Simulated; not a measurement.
# Te2Pt (1T monolayer): band edges against the vacuum level, part 2 of 2

Wanted: ionisation potential and electron affinity of Te2Pt (1T monolayer) from density functionals and G0W0.

Density functionals and G0W0, plane waves, PAW, Coulomb interaction cut off across the vacuum. Known limits of the many-body steps: not at the basis limit; coarse mesh for a sheet; no spin polarisation; d states lean on the start; no spin-orbit coupling.

So far. Step 3 (HSE06, 3×3×1 mesh): The gap stands +0.40 eV against PBE. Step 4 (PBE0, 3×3×1 mesh): The gap stands +0.91 eV against PBE.

### 5. G0W0@PBE, 153 bands, 6×6×1 mesh

Now the one-shot GW correction: screening in the RPA, then the self-energy of the levels asked for. This step takes PAW set soft_1 files.

This step: G0W0 on PBE, plane waves, PAW; PAW set soft_1.

input.yaml

```yaml
crystal:
  lattice:
    - [4.0267128038, 0.0, 0.0]
    - [-2.0133564019, 3.4872355818, 0.0]
    - [0.0, 0.0, 28.7]
  atoms:
    - { symbol: Pt, position: [0.0, 0.0, 0.5] }
    - { symbol: Te, position: [0.3333333333, 0.6666666667, 0.5483232634] }
    - { symbol: Te, position: [0.6666666667, 0.3333333333, 0.4516767366] }
  periodic: [true, true, false]
kpoints:
  mp_grid: { grid: [6, 6, 1] }
hamiltonian:
  xc: pbe
  pseudopotentials: { kind: paw, paw: { folder: soft_1 } }
scf:
  occupations: { method: fixed }
gw:
  n_empty_bands: 128
  ecut_chi: 27.0
  qp_bands: [v2, c2]
  qp_kpoints: band_edges
  screening: { model: contour_deformation }
```

Started as:

```bash
> dft run input.yaml --threads 4 --pin off --max-ram 17510MiB --backend cpu --events-out ev --progress --plain --runs-dir out
```

Numbers of over 12 decimals in the logs are rounded to 6 here.

What it wrote:

```text
[...]
Crystal: 3 atoms, lattice volume = 403.008 Å³
Basis set: ecut = 420 eV, 7907 PW (Γ)
Bands: 30, of which v1, the nominal top of the filled ones, is band 25 counted from 1 (24 counted from 0)
Symmetry: 12 space group operations
[...]
k-points: 7 of 36
[...]
1    27     -2.7470   -14.9335    -2.6118   -18.3098  0.6807    -1.9232    -1.9824  root
[...]
6    24     -6.4300   -23.4845     3.4841   -20.0871  0.6587    -6.3437    -6.3433  root
     6    25     -6.4300   -23.4845     3.4841   -20.0871  0.6587    -6.3437    -6.3433  root
     6    26     -3.6984   -14.0302    -2.4327   -17.1345  0.6948    -2.9874    -3.0267  root
     6    27     -3.6984   -14.0302    -2.4327   -17.1345  0.6948    -2.9874    -3.0267  root
[key lines of the parts left out:]
SCF converged after 8 iterations
Free energy (F): -26485.894635 eV
Fermi energy:    -4.795348 eV
```

Run time: 37 s. Hardware: 4 threads of Arm Neoverse V1, shared host; peak memory 1 GiB; 2.3 min of CPU time.

Numbers from this step:

```
bands summed                                 : 153
plane waves in the screening matrix          : 127
G0W0 gap on the mesh                         : 1.420 eV
k of the valence top                         : 0, 0, 0
k of the conduction bottom                   : 0, 0.1667, 0
starting gap on the mesh                     : 0.9965 eV
least direct G0W0 gap on the computed points : 1.760 eV
```

The gap on the mesh goes from 1.00 eV to 1.42 eV, a correction of +0.42 eV. Between the two edge states, bare exchange in place of the xc potential would open the gap by 3.71 eV, and correlation takes back 3.29 eV. The start differs from the 0.80 eV found before because this mesh misses an edge.

### 6. G0W0@PBE, 388 bands, 6×6×1 mesh

Bands and screening cutoff are moved together, since each hides the error of the other.

Changes to input.yaml since step 5:

```diff
@@ -18,4 +18,4 @@
 gw:
-  n_empty_bands: 128
-  ecut_chi: 27.0
+  n_empty_bands: 363
+  ecut_chi: 54.0
   qp_bands: [v2, c2]
```

What it wrote:

```text
[...]
Crystal: 3 atoms, lattice volume = 403.008 Å³
Basis set: ecut = 420 eV, 7907 PW (Γ)
Bands: 30, of which v1, the nominal top of the filled ones, is band 25 counted from 1 (24 counted from 0)
Symmetry: 12 space group operations
[...]
k-points: 7 of 36
[...]
1    27     -2.7470   -14.9335    -2.8806   -18.3098  0.6724    -2.2256    -2.2512  root
[...]
6    24     -6.4300   -23.4845     3.2751   -20.0871  0.6523    -6.5532    -6.5523  root
     6    25     -6.4300   -23.4845     3.2751   -20.0871  0.6523    -6.5532    -6.5523  root
     6    26     -3.6984   -14.0302    -2.6657   -17.1345  0.6890    -3.2461    -3.2598  root
     6    27     -3.6984   -14.0302    -2.6657   -17.1345  0.6890    -3.2461    -3.2598  root
[key lines of the parts left out:]
SCF converged after 8 iterations
Free energy (F): -26485.894635 eV
Fermi energy:    -4.795348 eV
```

Elapsed: 2.5 min, on 4 threads; peak memory 2.4 GiB.

This step gave:

```yaml
bands_summed: 388
plane_waves_in_the_screening_matrix: 389
g0w0_gap_on_the_mesh: 1.549 eV
k_of_the_valence_top: 0, 0, 0
k_of_the_conduction_bottom: 0, 0.1667, 0
starting_gap_on_the_mesh: 0.9965 eV
least_direct_g0w0_gap_on_the_computed_points: 1.859 eV
```

Against the run with 6×6×1 mesh, 128 empty bands, screening to 27 eV, PAW set soft_1 files, the gap moves by +0.13 eV.

### 7. G0W0@PBE, 806 bands, 6×6×1 mesh

Changes to input.yaml since step 6:

```diff
@@ -17,5 +17,6 @@
   occupations: { method: fixed }
+  convergence: { dr2_threshold: 1.0e-10 }
 gw:
-  n_empty_bands: 363
-  ecut_chi: 54.0
+  n_empty_bands: 781
+  ecut_chi: 90.0
   qp_bands: [v2, c2]
```

What it wrote:

```text
[...]
Crystal: 3 atoms, lattice volume = 403.008 Å³
Basis set: ecut = 420 eV, 7907 PW (Γ)
Bands: 30, of which v1, the nominal top of the filled ones, is band 25 counted from 1 (24 counted from 0)
Symmetry: 12 space group operations
[...]
k-points: 7 of 36
[...]
1    27     -2.7471   -14.9334    -3.0997   -18.3097  0.6692    -2.4630    -2.4705  root
[...]
6    24     -6.4302   -23.4842     3.0789   -20.0868  0.6494    -6.7546    -6.7486  root
     6    25     -6.4302   -23.4842     3.0789   -20.0868  0.6494    -6.7546    -6.7486  root
     6    26     -3.6985   -14.0301    -2.8563   -17.1344  0.6864    -3.4466    -3.4505  root
     6    27     -3.6985   -14.0301    -2.8563   -17.1344  0.6864    -3.4466    -3.4505  root
[key lines of the parts left out:]
SCF converged after 10 iterations
Free energy (F): -26485.894635 eV
Fermi energy:    -4.795420 eV
```

Elapsed: 11 min, on 4 threads; peak memory 5.9 GiB.

This step gave:

- bands summed: 806
- plane waves in the screening matrix: 783
- G0W0 gap on the mesh: 1.617 eV
- k of the valence top: 0, 0, 0
- k of the conduction bottom: 0, 0.1667, 0
- starting gap on the mesh: 0.9965 eV
- least direct G0W0 gap on the computed points: 1.911 eV

Against the run with 6×6×1 mesh, 363 empty bands, screening to 54 eV, PAW set soft_1 files, the gap moves by +0.07 eV.

### 8. Edges on one scale

Energies in eV below the vacuum level of the top face. Times are wall times on 4 threads of Arm Neoverse V1, shared host, good to a factor of about two.

```
              level   mesh  ionisation potential  electron affinity  difference     time
                PBE  6×6×1                  4.80               4.00        0.80    4.2 s
              HSE06  3×3×1                  4.99               3.79        1.20     56 s
               PBE0  3×3×1                  5.33               3.62        1.71     62 s
G0W0@PBE, 153 bands  6×6×1                  4.53               3.11        1.42     37 s
G0W0@PBE, 388 bands  6×6×1                  4.89               3.34        1.55  2.5 min
G0W0@PBE, 806 bands  6×6×1                  5.16               3.54        1.62   11 min
```

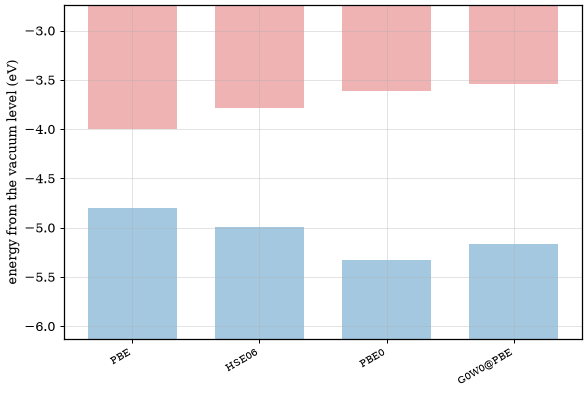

Valence (lower) and conduction (upper) bands against the vacuum level.

### 9. Summary of results

```yaml
pbe: IP 4.80 eV, EA 4.00 eV
hse06: IP 4.99 eV, EA 3.79 eV
pbe0: IP 5.33 eV, EA 3.62 eV
g0w0_pbe_806_bands_short_of_the_band_limit: IP 5.16 eV, EA 3.54 eV
estimated_g0w0_limit: IP 5.41 eV, EA 3.73 eV
known_limits: not at the basis limit; coarse mesh for a sheet; no spin polarisation; d states lean on the start; no spin-orbit coupling
```

From 153 to 806 bands the ionisation potential grows by +0.63 eV while the gap changes by +0.20 eV. A line in one over the bands estimates limits of 5.41 eV and 3.73 eV; the pair below gives 5.13 eV for the first, so the estimate is still climbing and is likely low. The 6×6×1 mesh misses a band edge: over a band path and the mesh of a run apart the PBE gap is 0.80 eV, so the G0W0 gap over the zone may lie about 0.20 eV below its value on the mesh. Absolute G0W0 levels, the valence edge above all, usually converge more slowly with bands than the gap, and all values hold for this one mesh. The mesh in the plane is coarse for a sheet; gap and any exciton binding can still move on denser ones. The runs have no spin polarisation. For a closed low-spin shell that is the natural state; where a d or f shell is open it is a constraint, and the gap is then not the crystal's own. With d states at the gap, one-shot GW leans hard on its start. The many-body steps are scalar-relativistic: spin-orbit coupling is not in them.

[Paths, hosts, dates, memory and timing lines, banners, echoed tables and standing remarks are left out of the program output.]

[Logs are printed without paths, hosts, clocks, repeated set-up lines and the standing remarks that a program may print on its own settings, such as how far it seeks lower states.]

[Runs of the session that timed out or met a known fault of the program may be left out.]

[Cells called generated may have been cut or substituted from an entry of the Crystallography Open Database or the Materials Project.]

[Hosts, paths, dates, database ids (printed as entryN), source tags and the programs' standing remarks are cut or masked in the printed files.]
